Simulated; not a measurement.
# The band structure of 2H-MoTe₂ bilayer, 2H (AA')

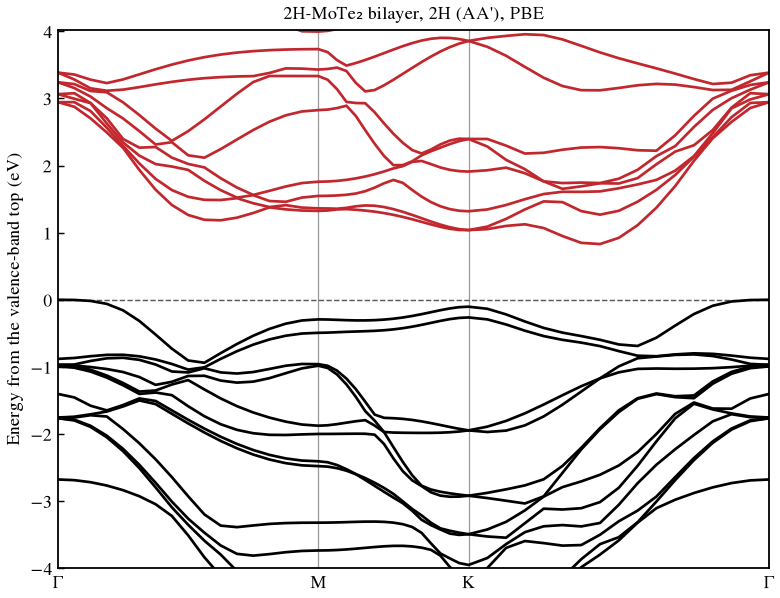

2H-MoTe₂ bilayer, 2H (AA'); a = 3.500 Å in the plane. These bands were taken from a PBE calculation by the program (a plane-wave cutoff of 420 eV and 18 × 18 × 1 k-points). Zero is the top of the valence band.

On the lines shown, the highest filled state is at Γ, the lowest empty one between K and Γ (about 44 % of the way from K). That makes an indirect gap of 0.83 eV. Vertical transitions start at 1.14 eV, at K. Spin–orbit coupling is left out.

The run (SCF, bands and DOS, PBE-D3(BJ), Te2Mo, 6 atoms, k-mesh 18×18×1, cutoff 420 eV) took 20 s on 4 threads of AMD EPYC 9R14 (Zen 4), shared host.
